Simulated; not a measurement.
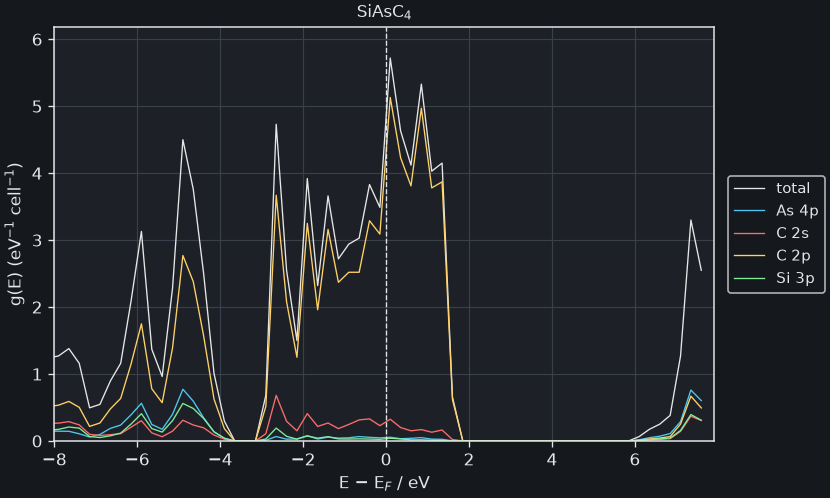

Density of states. Energies are counted from the Fermi level. The partial curves are projected on Löwdin-orthogonalised atomic shells.

The input:

```
crystal:
  lattice:
    - [0.0, 4.661595, 0.0]
    - [4.661595, 0.0, 0.0]
    - [2.330797, 2.330797, -3.553185]
  atoms:
    - { symbol: As, position: [0.0, 0.0, 0.0] }
    - { symbol: Si, position: [0.75, 0.25, 0.5] }
    - { symbol: C, position: [0.4, 0.3, 0.72] }
    - { symbol: C, position: [0.7, 0.12, 0.28] }
    - { symbol: C, position: [0.88, 0.98, 0.72] }
    - { symbol: C, position: [0.02, 0.6, 0.28] }
  symmetry: { tolerance: 0.0003 }
kpoints:
  mp_grid: { grid: [7, 7, 7], shift: [0, 0, 0] }
  band_path:
    path:
      - [0.0, 0.0, 0.0]
      - [0.5, -0.5, 0.0]
      - [0.5, -0.5, 0.25]
      - [0.0, -0.5, 0.0]
      - [0.0, 0.0, 0.0]
      - [0.0, 0.0, 0.5]
      - [0.0, -0.28484896, 0.35757552]
    npoints: 8
magnetization:
  spin_polarized: false
scf:
  occupations: { method: cold, width: 0.047 }
  lower_state_search: "off"
  max_iter: 200
hamiltonian:
  pseudopotentials: { kind: paw }
  xc: pbe
basis:
  ecutwfc: 420
  fft_grid_basis: typed
output:
  forces: true
  stress: true
  eigenvalues: true
  bader: true
  populations: true
  elf: true
  write_potential: true
  volumetric_format: npy
  dos:
    e_range: [-12, 8]
    de: 0.05
    projected: { site_lists: { As: [As], C: [C], Si: [Si] } }
checkpoint:
  read: saved_state
```

**Metal or insulator, and how many states lie at the Fermi level?**

It is a metal. The density of states at the Fermi level is about 4.6 per eV and cell (mean within 0.25 eV), or 0.77 per atom.

**What carries the states at the Fermi level?**

By projected weight, the states within 0.3 eV of the Fermi level are C 2p almost alone.

The structure was built from a prototype or by substitution, so it need not be a known phase. The atoms aren't at rest in this cell (largest force 8.2 eV/Å), so the relaxed material can differ. The cell is at 66 GPa in this functional.

Cost: the run behind this (6 atoms in its input) needed 68 s (wall time) on one thread (processor not recorded). The program was a development build.
